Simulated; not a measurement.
Geometry relaxation, with input and output: GeH2O2 (charge +1) (part 1 of 2)

System: GeH2O2, charge +1, multiplicity 2.
Method: wB97X-V/def2-SVP, UKS.

The geometry comes from this level: PBE0-D4/def2-TZVP. Figures and captions count atoms from 1; the log counts them from 0 in places.

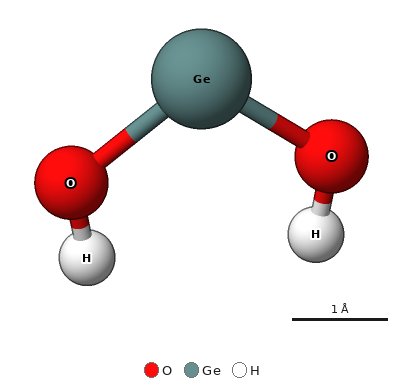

Fig. 1: The starting structure (ball-and-stick view, seen at a tilt). Sticks mark near contacts.

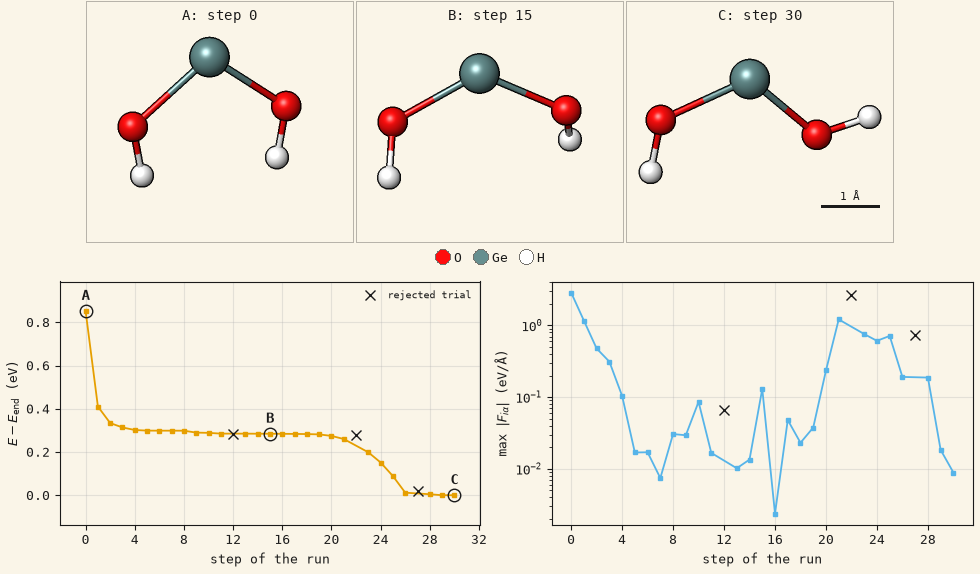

Fig. 2: Frames of the relaxation (ball-and-stick view, seen at a tilt) above the curves, on which the letters mark them (the first geometry is step 0 here and step 1 in the log).

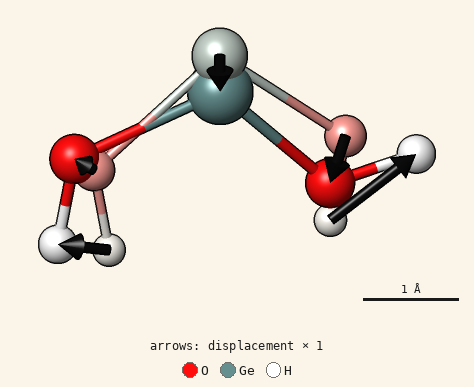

Fig. 3: Start (faint) and end (solid) with the displacements as black arrows, at true length (ball-and-stick view, seen at a tilt). The two geometries are laid on each other by the best rigid fit. H4 moves most after the best rigid fit: 1.14 Å. By element the largest moves are H 1.14 Å, O 0.55 Å, Ge 0.42 Å. Among the contacts that change: Ge2–O3 1.790 → 1.707 Å, O1–Ge2 1.790 → 1.727 Å, O1–H4 0.961 → 0.977 Å. Among the angles that change: O1–Ge2–O3 102.4° → 116.2°, Ge2–O1–H4 118.8° → 123.0°. The energy falls by 0.852 eV in 30 geometry steps. The largest force component goes from 2.9 to 0.0089 eV/Å. The line search rejected the trial steps at points 12, 22, 27 (counted from 0) and went back. (Atoms are counted from 1 in the order of the input.)

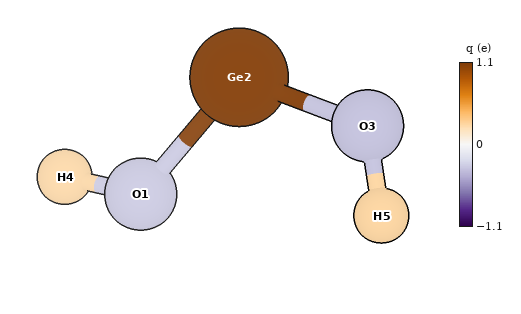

Fig. 4: Mulliken charges, as the colour of each atom (ball-and-stick view, seen at an oblique angle; atoms are numbered from 1 in the order of the input). By element: O −0.31 to −0.30, Ge +1.07 and H +0.27 e.

The input that produced these results follows, with the program's output.

### The input
```yaml
crystal:
  periodic: [false, false, false]
  atoms:
    - {symbol: O, position_ang: [-1.341000, -0.099500, -0.377400]}
    - {symbol: Ge, position_ang: [-0.316400, -0.895800, 0.855300]}
    - {symbol: O, position_ang: [1.281900, -0.142300, 0.570200]}
    - {symbol: H, position_ang: [-0.940900, 0.550800, -0.961500]}
    - {symbol: H, position_ang: [1.366400, 0.513200, -0.127900]}
basis:
  gaussian: {orbitals: def2-SVP}
total_charge: 1
magnetization: {spin_polarized: true, initial_magnetization: 1}
hamiltonian: {xc: {name: wB97X-V}}
relax: {}
```

Run as:
```bash
dft run molecule.yaml --threads 1 --pin off --max-ram 3480MiB --events-out events.jsonl --progress --plain --runs-dir runs
```

### Output
```
The last accepted step is kept in runs//last_step.txt (removed where the run ends without a failure and the disk answers)
Functional definition: wB97X-V
  name "wB97X-V"
  parameter omega = 0.3/bohr
  parameter cx = 0.167
  parameter cx1 = 0.603
  parameter cx2 = 1.194
  parameter css0 = 0.556
  parameter css1 = -0.257
  parameter cos0 = 1.219
  parameter cos1 = -1.850
  parameter b = 6.0
  parameter c = 0.01
  exchange = spin_sum(e_x_unif_sr(omega)*poly(b97_u_x, 1 - cx, cx1, cx2)) + cx*exact_x_sr(omega) + exact_x_lr(omega)
  correlation = spin_sum(e_c_pw_same_spin*poly(b97_u_same, css0, css1))
      + integral(e_c_pw_opposite_spin*poly(b97_u_opposite, cos0, cos1)) + vv10(b, c)
725 factors; integrals over basis functions are off by at most 2.4e-4 eV
184 factors; integrals over basis functions are off by at most 7.6e-7 eV
mean field evaluation 1: about -60601.1340 eV, gradient 6.8e1 eV
mean field evaluation 2: about -60571.4802 eV, gradient 1.1e2 eV
mean field evaluation 4: about -60618.4494 eV, gradient 3.5e0 eV
mean field evaluation 8: about -60618.5083 eV, gradient 8.9e-2 eV
mean field evaluation 16: about -60618.5085 eV, gradient 2.0e-4 eV
mean field -60618.50848680 eV, -2227.6890981891 hartree, gradient 5.5e-5 eV, S^2 0.753667; 4 other end points of the search recorded, 0 dependent functions left out
the calculation of the forces begins
reference -60618.50848607 eV, -2227.6890981622 hartree; 25, 24 occupied and 45, 46 virtual orbitals, 725 factors
relax step   1: F+E_penalty+E_count = -60618.50848680 eV  Δ(F+E_penalty+E_count) = +0.000e0 eV  max|allowed force component| = 2.873e0 eV/Å  Δτ_max = 0.0000 Å  (103 SCF iters, accepted)
these checks for a lower state are left out or cut short: starts, cluster_reference, orbital_swaps, neighbouring_geometries, increment
725 factors; integrals over basis functions are off by at most 3.1e-4 eV
184 factors; integrals over basis functions are off by at most 7.9e-7 eV
mean field evaluation 32: about -60618.6535 eV, gradient 1.0e1 eV
mean field -60618.95053615 eV, -2227.7053432032 hartree, gradient 1.2e-5 eV, S^2 0.753331; 0 other end points of the search recorded, 0 dependent functions left out
[... from here on the field's lines of each further geometry are left out, up to the last ...]
relax step   2: F+E_penalty+E_count = -60618.95053615 eV  Δ(F+E_penalty+E_count) = -4.420e-1 eV  max|allowed force component| = 1.168e0 eV/Å  Δτ_max = 0.1930 Å  (40 SCF iters, accepted)
relax step   3: F+E_penalty+E_count = -60619.02684805 eV  Δ(F+E_penalty+E_count) = -7.631e-2 eV  max|allowed force component| = 4.769e-1 eV/Å  Δτ_max = 0.0604 Å  (37 SCF iters, accepted)
relax step   4: F+E_penalty+E_count = -60619.04715661 eV  Δ(F+E_penalty+E_count) = -2.031e-2 eV  max|allowed force component| = 3.125e-1 eV/Å  Δτ_max = 0.0530 Å  (33 SCF iters, accepted)
relax step   5: F+E_penalty+E_count = -60619.05890496 eV  Δ(F+E_penalty+E_count) = -1.175e-2 eV  max|allowed force component| = 1.042e-1 eV/Å  Δτ_max = 0.0565 Å  (32 SCF iters, accepted)
relax step   6: F+E_penalty+E_count = -60619.06178986 eV  Δ(F+E_penalty+E_count) = -2.885e-3 eV  max|allowed force component| = 1.690e-2 eV/Å  Δτ_max = 0.0355 Å  (32 SCF iters, accepted)
relax step   7: F+E_penalty+E_count = -60619.06203512 eV  Δ(F+E_penalty+E_count) = -2.453e-4 eV  max|allowed force component| = 1.702e-2 eV/Å  Δτ_max = 0.0165 Å  (33 SCF iters, accepted)
relax step   8: F+E_penalty+E_count = -60619.06205016 eV  Δ(F+E_penalty+E_count) = -1.503e-5 eV  max|allowed force component| = 7.438e-3 eV/Å  Δτ_max = 0.0012 Å  (28 SCF iters, accepted)
relax step   9: F+E_penalty+E_count = -60619.06218852 eV  Δ(F+E_penalty+E_count) = -1.384e-4 eV  max|allowed force component| = 3.056e-2 eV/Å  Δτ_max = 0.0206 Å  (33 SCF iters, accepted)
relax step  10: F+E_penalty+E_count = -60619.07108957 eV  Δ(F+E_penalty+E_count) = -8.901e-3 eV  max|allowed force component| = 2.940e-2 eV/Å  Δτ_max = 0.1452 Å  (42 SCF iters, accepted)
relax step  11: F+E_penalty+E_count = -60619.07215968 eV  Δ(F+E_penalty+E_count) = -1.070e-3 eV  max|allowed force component| = 8.596e-2 eV/Å  Δτ_max = 0.0219 Å  (34 SCF iters, accepted)
relax step  12: F+E_penalty+E_count = -60619.07567474 eV  Δ(F+E_penalty+E_count) = -3.515e-3 eV  max|allowed force component| = 1.669e-2 eV/Å  Δτ_max = 0.0564 Å  (39 SCF iters, accepted)
relax step  13: F+E_penalty+E_count = -60619.07560381 eV  Δ(F+E_penalty+E_count) = +7.093e-5 eV  max|allowed force component| = 6.621e-2 eV/Å  Δτ_max = 0.0100 Å  (36 SCF iters, rejected (line search))
relax step  14: F+E_penalty+E_count = -60619.07585596 eV  Δ(F+E_penalty+E_count) = -1.812e-4 eV  max|allowed force component| = 1.019e-2 eV/Å  Δτ_max = 0.0048 Å  (36 SCF iters, accepted)
relax step  15: F+E_penalty+E_count = -60619.07616647 eV  Δ(F+E_penalty+E_count) = -3.105e-4 eV  max|allowed force component| = 1.347e-2 eV/Å  Δτ_max = 0.0103 Å  (34 SCF iters, accepted)
relax step  16: F+E_penalty+E_count = -60619.07623112 eV  Δ(F+E_penalty+E_count) = -6.464e-5 eV  max|allowed force component| = 1.302e-1 eV/Å  Δτ_max = 0.0404 Å  (38 SCF iters, accepted)
relax step  17: F+E_penalty+E_count = -60619.07659618 eV  Δ(F+E_penalty+E_count) = -3.651e-4 eV  max|allowed force component| = 2.371e-3 eV/Å  Δτ_max = 0.0062 Å  (36 SCF iters, accepted)
relax step  18: F+E_penalty+E_count = -60619.07706182 eV  Δ(F+E_penalty+E_count) = -4.656e-4 eV  max|allowed force component| = 4.798e-2 eV/Å  Δτ_max = 0.0213 Å  (39 SCF iters, accepted)
relax step  19: F+E_penalty+E_count = -60619.07775438 eV  Δ(F+E_penalty+E_count) = -6.926e-4 eV  max|allowed force component| = 2.310e-2 eV/Å  Δτ_max = 0.0140 Å  (36 SCF iters, accepted)
relax step  20: F+E_penalty+E_count = -60619.07930110 eV  Δ(F+E_penalty+E_count) = -1.547e-3 eV  max|allowed force component| = 3.764e-2 eV/Å  Δτ_max = 0.0188 Å  (35 SCF iters, accepted)
relax step  21: F+E_penalty+E_count = -60619.08628226 eV  Δ(F+E_penalty+E_count) = -6.981e-3 eV  max|allowed force component| = 2.353e-1 eV/Å  Δτ_max = 0.0512 Å  (41 SCF iters, accepted)
relax step  22: F+E_penalty+E_count = -60619.10066076 eV  Δ(F+E_penalty+E_count) = -1.438e-2 eV  max|allowed force component| = 1.213e0 eV/Å  Δτ_max = 0.1350 Å  (41 SCF iters, accepted)
relax step  23: F+E_penalty+E_count = -60619.07979222 eV  Δ(F+E_penalty+E_count) = +2.087e-2 eV  max|allowed force component| = 2.635e0 eV/Å  Δτ_max = 0.1944 Å  (41 SCF iters, rejected (line search))
relax step  24: F+E_penalty+E_count = -60619.16224654 eV  Δ(F+E_penalty+E_count) = -6.159e-2 eV  max|allowed force component| = 7.584e-1 eV/Å  Δτ_max = 0.0939 Å  (40 SCF iters, accepted)
relax step  25: F+E_penalty+E_count = -60619.20941483 eV  Δ(F+E_penalty+E_count) = -4.717e-2 eV  max|allowed force component| = 6.096e-1 eV/Å  Δτ_max = 0.0977 Å  (41 SCF iters, accepted)
relax step  26: F+E_penalty+E_count = -60619.27228939 eV  Δ(F+E_penalty+E_count) = -6.287e-2 eV  max|allowed force component| = 7.137e-1 eV/Å  Δτ_max = 0.1469 Å  (43 SCF iters, accepted)
relax step  27: F+E_penalty+E_count = -60619.34886835 eV  Δ(F+E_penalty+E_count) = -7.658e-2 eV  max|allowed force component| = 1.914e-1 eV/Å  Δτ_max = 0.2000 Å  (41 SCF iters, accepted)
relax step  28: F+E_penalty+E_count = -60619.33927409 eV  Δ(F+E_penalty+E_count) = +9.594e-3 eV  max|allowed force component| = 7.313e-1 eV/Å  Δτ_max = 0.0745 Å  (42 SCF iters, rejected (line search))
relax step  29: F+E_penalty+E_count = -60619.35606293 eV  Δ(F+E_penalty+E_count) = -7.195e-3 eV  max|allowed force component| = 1.875e-1 eV/Å  Δτ_max = 0.0362 Å  (35 SCF iters, accepted)
relax step  30: F+E_penalty+E_count = -60619.36058971 eV  Δ(F+E_penalty+E_count) = -4.527e-3 eV  max|allowed force component| = 1.837e-2 eV/Å  Δτ_max = 0.0517 Å  (39 SCF iters, accepted)
the calculation of the forces begins
reference -60619.36067701 eV, -2227.7204156016 hartree; 25, 24 occupied and 45, 46 virtual orbitals, 725 factors
relax step  31: F+E_penalty+E_count = -60619.36067781 eV  Δ(F+E_penalty+E_count) = -8.810e-5 eV  max|allowed force component| = 8.886e-3 eV/Å  Δτ_max = 0.0058 Å  (36 SCF iters, accepted)
725 factors; integrals over basis functions are off by at most 5.4e-4 eV
184 factors; integrals over basis functions are off by at most 9.1e-7 eV
mean field evaluation 224: about -60619.3607 eV, gradient 9.8e-4 eV
mean field -60619.36067781 eV, -2227.7204156312 hartree, gradient 2.8e-5 eV, S^2 0.755835; 1 other end points of the search recorded, 0 dependent functions left out
the calculation of the forces begins
reference -60619.36067701 eV, -2227.7204156016 hartree; 25, 24 occupied and 45, 46 virtual orbitals, 725 factors
Total energy: -60619.36067701 eV, -2227.7204156016 hartree
Atom 0 at    -1.060114     0.298858    -0.629657 Å, force    -0.000696    -0.002291     0.000508 eV/Å
Atom 1 at    -0.130550    -0.790746     0.334845 Å, force     0.005930     0.001112     0.001743 eV/Å
Atom 2 at     1.445773    -0.277648     0.743787 Å, force    -0.008886    -0.001315    -0.002856 eV/Å
Atom 3 at    -1.971974     0.105305    -0.920674 Å, force     0.002137     0.001630     0.000448 eV/Å
Atom 4 at     1.766865     0.590631     0.430399 Å, force     0.001515     0.000863     0.000157 eV/Å
Dipole moment:    -0.388036    -0.035360    -0.148164 e Å
```

### Trajectory as extended XYZ (Å, eV, eV/Å), 31 frames, from step=1 to step=31
```
5
Properties=species:S:1:pos:R:3:forces:R:3 step=1 energy=-60618.50849
O    -1.3410   -0.0995   -0.3774   -0.5641  -1.8885   1.8985
Ge   -0.3164   -0.8958    0.8553    1.0644   2.8729  -2.8144
O     1.2819   -0.1423    0.5702   -0.8345  -1.8841   1.8007
H    -0.9409    0.5508   -0.9615    0.5587   0.4436  -0.3011
H     1.3664    0.5132   -0.1279   -0.2245   0.4561  -0.5836
5
Properties=species:S:1:pos:R:3:forces:R:3 step=2 energy=-60618.95054
O    -1.4729   -0.1352   -0.3832    0.7019  -0.6444   0.9535
Ge   -0.2727   -0.7777    0.7397    0.4057   1.0956  -1.0723
O     1.3860   -0.1819    0.6497   -1.1677  -0.6141   0.2783
H    -1.1280    0.5323   -1.0052   -0.0410   0.0826  -0.1054
H     1.5376    0.4889   -0.0422    0.1012   0.0803  -0.0540
5
Properties=species:S:1:pos:R:3:forces:R:3 step=3 energy=-60619.02685
O    -1.4849   -0.1483   -0.3729    0.4583  -0.0333   0.1934
Ge   -0.2572   -0.7359    0.6989    0.0590   0.1598  -0.1561
O     1.3882   -0.1953    0.6650   -0.4769  -0.0180  -0.1443
H    -1.1792    0.5255   -1.0152   -0.2187  -0.0510  -0.0182
H     1.5831    0.4805   -0.0171    0.1783  -0.0575   0.1252
5
Properties=species:S:1:pos:R:3:forces:R:3 step=4 energy=-60619.04716
O    -1.4869   -0.1504   -0.3714    0.2231  -0.1252   0.2150
Ge   -0.2526   -0.7232    0.6865    0.0238   0.0645  -0.0629
O     1.3888   -0.1974    0.6675   -0.3125  -0.1165   0.0216
H    -1.2303    0.5220   -1.0289   -0.0975   0.0907  -0.1339
H     1.6310    0.4754    0.0050    0.1631   0.0866  -0.0398
```

Run time: the run behind this (5 atoms in its input) took 4.2 min of wall time on one thread of Arm Neoverse V2. The host was shared, so the time is rough. The program was a development build.
